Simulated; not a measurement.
System: the Cm²⁺ ion, configuration [Rn] 5f8 (high spin). Level of theory: scalar-relativistic Kohn-Sham, SOGGA, spin-polarised, spherical densities, finite nucleus. Computed with the in-house radial solver.

Wanted: the radial spin density.

The curve integrates to 6 unpaired electrons, held by 5f (+6). Its largest value, 5.63 electrons/bohr, lies near r = 0.93 bohr. Regions of the opposite sign are negligible.

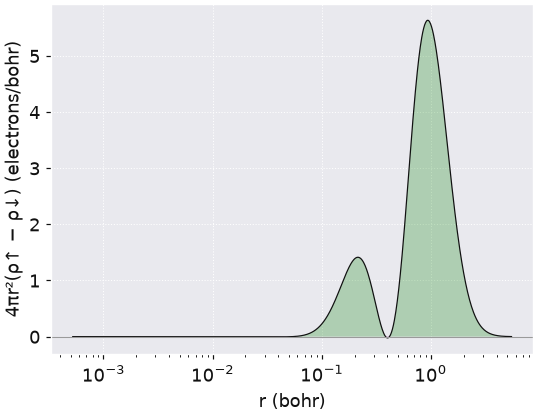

The run behind this took 0.34 s of wall time on one thread (processor not recorded).
